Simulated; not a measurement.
**AlBrH4O2: density, localisation and related maps**

Input

```
crystal:
  periodic: [false, false, false]
  atoms:
    - {symbol: Al, position_ang: [0.343023, 0.217625, 0.611692]}
    - {symbol: Br, position_ang: [0.504786, -1.910906, 1.495278]}
    - {symbol: O, position_ang: [0.470705, -0.317644, -1.271230]}
    - {symbol: O, position_ang: [-1.237578, 0.803618, 0.279622]}
    - {symbol: H, position_ang: [0.565925, -1.277506, -1.339631]}
    - {symbol: H, position_ang: [1.521527, 1.193265, 0.981881]}
    - {symbol: H, position_ang: [-0.410687, -0.079151, -1.600475]}
    - {symbol: H, position_ang: [-1.757703, 1.370798, 0.842863]}
basis:
  gaussian: {orbitals: def2-TZVPP}
hamiltonian: {xc: pbe0, dispersion: d4}
output: {orbitals: {seedname: orbitals}}
```

Run with:

```sh
dft run in.yaml --threads 4 --pin off --events-out ev --progress --plain --max-ram 9574MiB
```

The product side of a reaction path; geometry: PBE0-D4/def2-TZVP.

Level of theory: RKS PBE0-D4/def2-TZVPP.

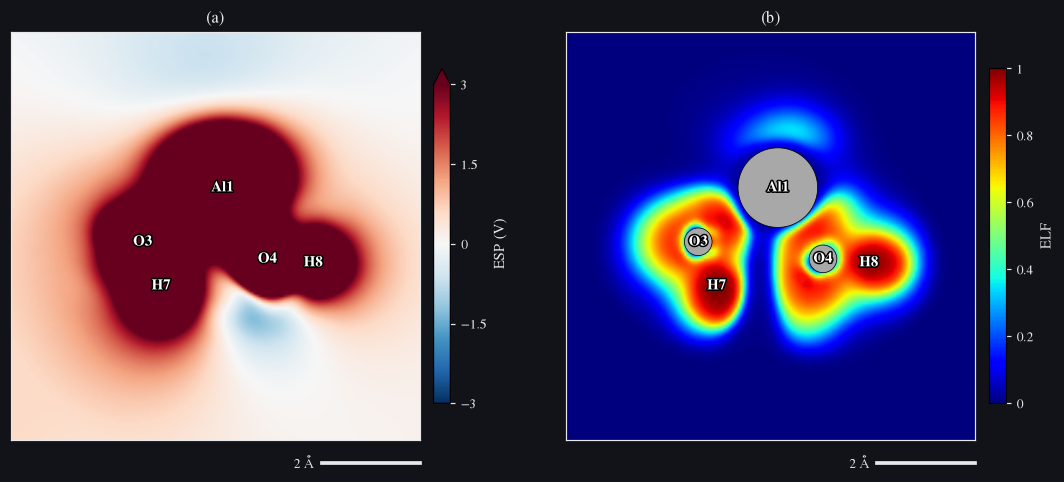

Figure 1. (a) molecular electrostatic potential; (b) electron localisation function on the plane of atoms O3, Al1 and O4. Grey discs cover the atomic cores in the ELF map.

### Interpret the plot.

The plane passes through Al, O and H nuclei.
Al–O (1.72 Å): the ELF peaks at about 0.90 in the valence shell of O, 0.6 Å from its nucleus, and is about 0.40 at the midpoint.
O–H (0.95 Å): the ELF climbs to about 1 towards the hydrogen, as it does in any bond to H; an ordinary covalent bond to hydrogen.
Al–O (1.96 Å): the ELF peaks at about 0.90 in the valence shell of O, 0.7 Å from its nucleus, and is about 0.50 at the midpoint.
The ELF also peaks beside O4, away from the bonds: lone-pair regions.
In this plane, outside the dense part of the molecule, the potential is most negative (−1.3 V) near O4.

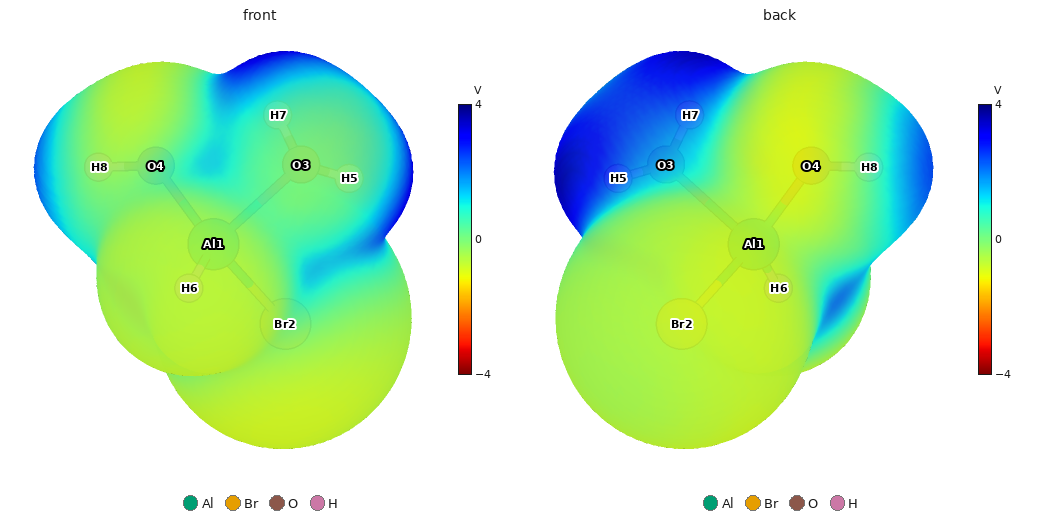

Figure 2. The electrostatic potential painted on the density surface at 0.002 e/bohr³, seen from the front and from behind; the colour scale runs from red (negative) to blue (positive).

### Which sites attract a positive test charge, and which a negative one?

A positive charge is drawn to the negative regions and a negative charge to the positive ones. The most negative region (about −1.1 V) lies over O4, the most positive (about +3.5 V) over H5 and H7. O4 is a likely acceptor of a hydrogen bond.

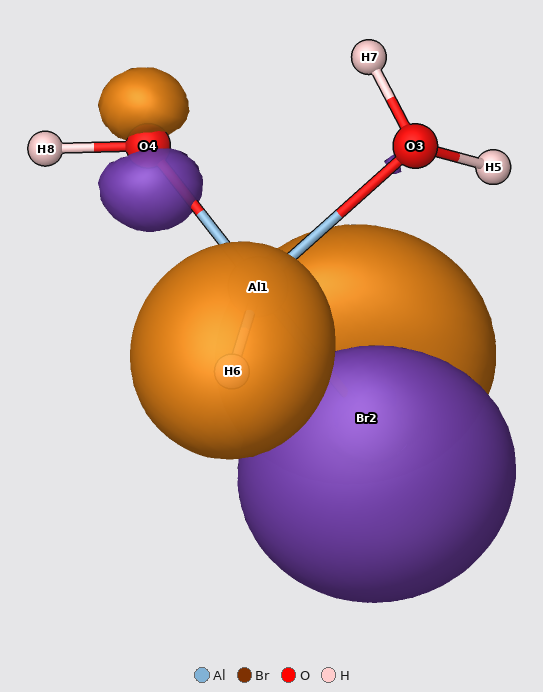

Figure 3. One frontier orbital at ±0.1 Å⁻³ᐟ² (orange and purple are the two phases), seen across its widest extent.

### Which orbital is it: HOMO or LUMO?

The HOMO, at −7.88 eV. Its weight (Hirshfeld) is mainly on Br2 (about 75 %), Al1 (about 10 %) and H6 (about 10 %); largely a lone pair of Br2.

Time and hardware: the PBE0-D4/def2-TZVPP run behind this (8 atoms in its input) took 2.4 s (wall time) on 4 threads of Arm Neoverse V1. The host was shared with other jobs. The program was a development build.
